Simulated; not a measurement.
# Which settings does a film's induced dipole need? Li2Se (111); SrTiO3 (001), SrO faces; Li2O (111); and others

Insulating films are put in a field, and one input is changed at a time (r2SCAN brings its own, higher cutoff). Which short cuts are safe at the 1 % level, and how do they compare with the choice of functional?

Set-up. Plane waves with PAW datasets (the program's set soft_2). Unrelaxed symmetric films; the reference is PBE at the default cutoff, the mesh listed, 18 Å of vacuum, 0.1 V/Å and an SCF threshold of 1e-10 eV. It gives the electronic response, atoms held, as p/(ε₀AE) in Å: induced dipole p over cell area A and outer field E, the thickness of a perfect conductor with that dipole. The other columns give the change in per cent.

Results:

```tsv
film	mesh	reference (Å)	250 eV	2×2 mesh (2×1 if oblong)	10 Å vacuum	0.3 V/Å	threshold 1e-4	threshold 1e-6	LDA	r2SCAN
Li2Se (111)	6×6	8.91	−0.1	+2.4	−0.2	+0.2	+0.1	0.0	+0.3	−2.5
SrTiO3 (001), SrO faces	8×8	9.33	+0.2	+3.3	−0.6	+0.4	+1.3	0.0	−0.6	−2.9
Li2O (111)	12×12	6.68	+0.8	+6.1	−0.3	+0.3	+0.6	0.0	−0.7	−3.5
LiH (001)	10×10	8.58	+0.2	+4.3	−0.1	+0.1	−0.1	+0.1	+2.4	−3.3
KF (001)	8×8	6.84	−0.6	+0.2	0.0	+0.1	−0.1	0.0	+1.4	−3.6
KI (001)	6×6	11.78	0.0	+0.5	−0.2	+0.1	0.0	0.0	+1.0	−2.6
NaCl (001)	8×8	8.78	0.0	+1.0	0.0	+0.1	0.0	0.0	+1.8	−2.9
```

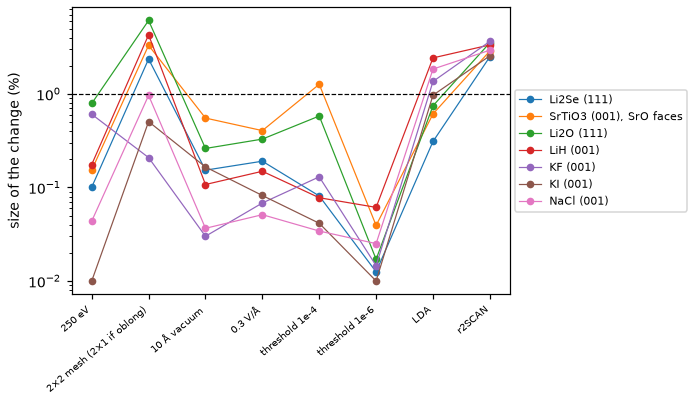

Size of the change; values under 0.01 % are drawn at that line.

**Answer.** Within 1 % on every film: 250 eV, 10 Å vacuum, 0.3 V/Å and threshold 1e-6. The riskiest is “2×2 mesh (2×1 if oblong)”, off by up to 6.1 % (Li2O (111)). LDA moves the result by −0.7 to +2.4 % and r2SCAN by −3.6 to −2.5 %. So the step from PBE to r2SCAN outweighs every short cut but “2×2 mesh (2×1 if oblong)”, by the largest changes.

**Limits.** Occupations are fixed; runs at Γ alone were made too and are not listed, nor are films whose bands come near to overlapping. An ε taken from such thicknesses carries their relative error times about ε − 1. Perovskites are taken as ideal cubic. Each short cut was tried alone. The table is a selection: not every member that was run is listed.

Measured cost of this study's runs, whether or not they are used above (SCF), on shared hosts:

| level | formula | atoms | k-mesh | cutoff | hardware | runs | wall time |
| --- | --- | --- | --- | --- | --- | --- | --- |
| PBE | Li2Se | 9 | 1×1×1 to 12×12×1 | 250 eV to 1170.1 eV | 2 threads of Arm Neoverse V1 | 19 | 1.5 to 36 s each |
| LDA | Li2Se | 9 | 6×6×1 | 420 eV | 2 threads of Arm Neoverse V1 | 1 | 8.2 s |
| r2SCAN | Li2Se | 9 | 6×6×1 | 500 eV | 2 threads of Arm Neoverse V1 | 1 | 22 s |
| PBE | Sr3Ti2O7 | 12 | 1×1×1 to 16×16×1 | 250 eV to 1380 eV | 4 threads of Arm Neoverse V2 | 19 | 1.4 to 79 s each |
| LDA | Sr3Ti2O7 | 12 | 8×8×1 | 420 eV | 4 threads of Arm Neoverse V2 | 1 | 15 s |
| r2SCAN | Sr3Ti2O7 | 12 | 8×8×1 | 500 eV | 4 threads of Arm Neoverse V2 | 1 | 25 s |
| PBE | Li2O; LiH | 9 to 10 | 1×1×1 to 24×24×1 | 250 eV to 1380 eV | 2 threads of Arm Neoverse V2 | 38 | 0.51 to 46 s each |
| LDA | Li2O; LiH | 9 to 10 | 10×10×1 to 12×12×1 | 420 eV | 2 threads of Arm Neoverse V2 | 2 | 4.9 to 7.2 s each |
| r2SCAN | Li2O; LiH | 9 to 10 | 10×10×1 to 12×12×1 | 500 eV | 2 threads of Arm Neoverse V2 | 2 | 12 to 18 s each |
| PBE | KF; KI | 10 | 1×1×1 to 16×16×1 | 250 eV to 1500 eV | 4 threads of AMD EPYC 9R45 (Zen 5) | 38 | 0.53 to 28 s each |
| LDA | KF; KI | 10 | 6×6×1 to 8×8×1 | 420 eV | 4 threads of AMD EPYC 9R45 (Zen 5) | 2 | 3.6 to 6.7 s each |
| r2SCAN | KF; KI | 10 | 6×6×1 to 8×8×1 | 500 eV | 4 threads of AMD EPYC 9R45 (Zen 5) | 2 | 6.9 to 13 s each |
| PBE | NaCl | 10 | 1×1×1 to 16×16×1 | 250 eV to 1440 eV | 4 threads of Intel Xeon 6975P-C (Granite Rapids) | 19 | 0.71 to 41 s each |
| LDA | NaCl | 10 | 8×8×1 | 420 eV | 4 threads of Intel Xeon 6975P-C (Granite Rapids) | 1 | 4.6 s |
| r2SCAN | NaCl | 10 | 8×8×1 | 500 eV | 4 threads of Intel Xeon 6975P-C (Granite Rapids) | 1 | 12 s |

[Logs are printed without paths, hosts, clocks, repeated set-up lines and the standing remarks that a program may print on its own settings, such as how far it seeks lower states.]
